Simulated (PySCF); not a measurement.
# C₆H₅NOS (SMILES Oc1c[nH]c2ccsc12): what the fields show

```xyz
14

O     2.4427   -1.5089   -0.3964
C     1.5066   -0.5504   -0.1503
C     1.7701    0.7600    0.1730
N     0.5879    1.4385    0.3518
C    -0.4412    0.5781    0.1458
C    -1.8537    0.5910    0.1599
C    -2.3519   -0.6344   -0.1417
S    -1.1431   -1.8413   -0.4517
C     0.1025   -0.6706   -0.1692
H     1.9918   -2.3368   -0.5952
H     2.7188    1.2420    0.2851
H     0.5137    2.4109    0.5941
H    -2.4639    1.4484    0.3786
H    -3.3809   -0.9270   -0.2060
```

Geometry: GFN2-xTB.

Method: PBE0/def2-SVPD, SCF density, gas phase in PySCF 2.14.0.

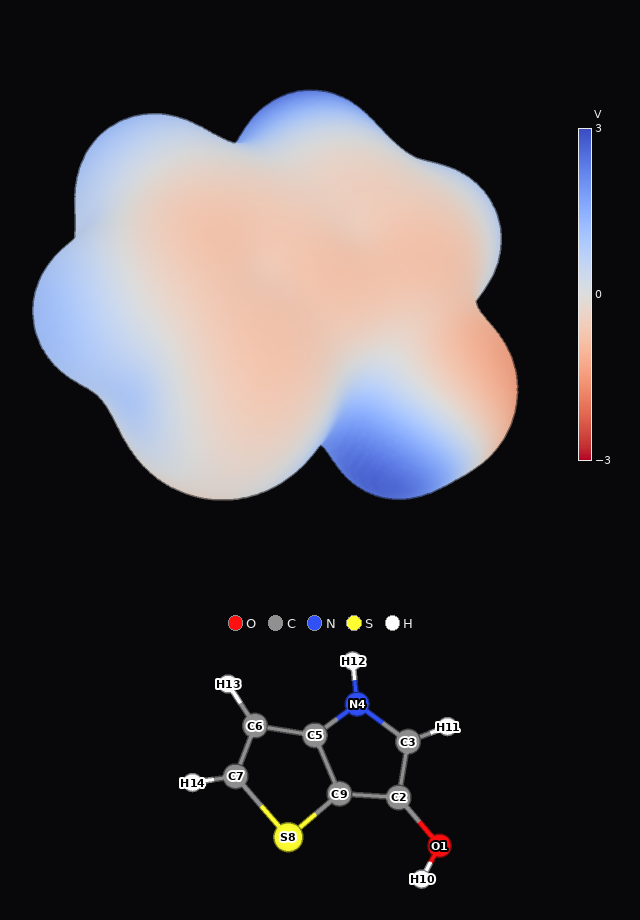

Figure 1. The molecular electrostatic potential painted on the density surface at 0.002 e/bohr³, seen at a tilt; red is negative and blue positive. The bare structure is drawn below in the same view.

### Describe the electrostatic potential map.

The most negative region (about −1.3 V) lies over O1, the most positive (about +2.6 V) over H10 and H12. O1 is a likely acceptor of a hydrogen bond.

### How polar is the molecule by this calculation?

Its dipole moment is 2.19 D.

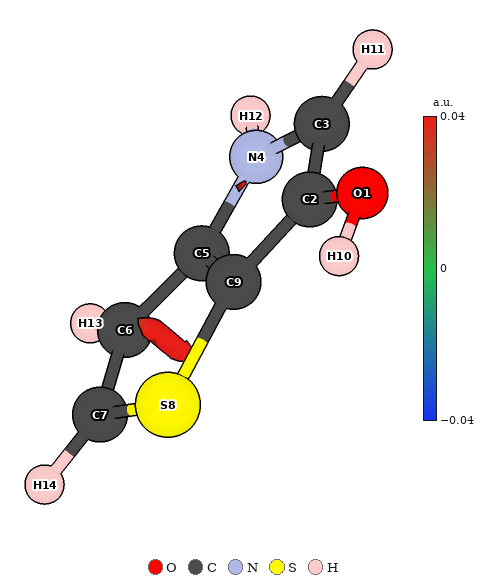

Figure 2. Non-covalent interaction (NCI) plot: the surface where the reduced density gradient is 0.4, for densities under 0.05 a.u., coloured by sign(λ₂)ρ; seen at an oblique angle.

### What holds or crowds the atoms apart from the covalent bonds?

Inside the ring or cage of C5, C6, C7, S8 and C9: steric crowding (red).

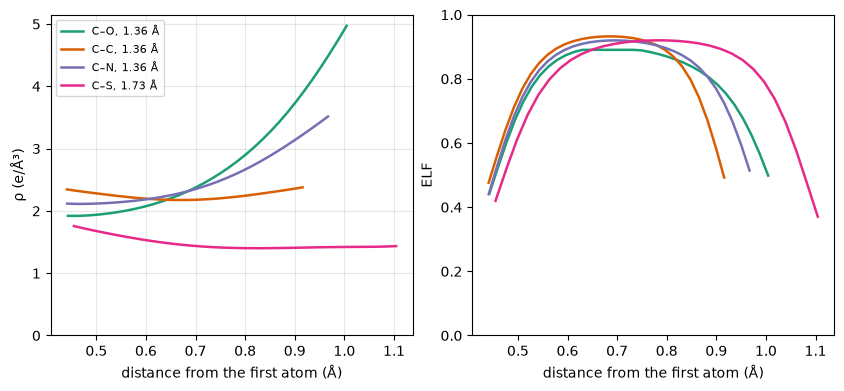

Figure 3. Electron density and ELF along straight lines between neighbouring atoms. The curves leave out the atomic cores.

### What kind of bonding do the profiles show?

C–O (1.36 Å): ρ at the midpoint is about 2.3 e/Å³, with its minimum of 1.9 e/Å³ about 0.5 Å from C; the ELF peaks at about 0.90 between the atoms, as expected for a shared but strongly polarised pair.
C–C (1.36 Å): the density is about 2.2 e/Å³ at the midpoint; the ELF peaks at about 0.95 between the atoms: localised, covalent bonding.
C–N (1.36 Å): the density is about 2.3 e/Å³ at the midpoint; the ELF peaks at about 0.90 between the atoms: a covalent bond.
C–S (1.73 Å): ρ at the midpoint is about 1.4 e/Å³; the ELF peaks at about 0.90 between the atoms (a covalent bond).

Timing: the TDDFT PBE0/def2-SVPD run behind this (14 atoms in its input) took 66 s on one thread of Arm Neoverse V1, with a peak memory of 0.87 GiB. The host was shared with other jobs.
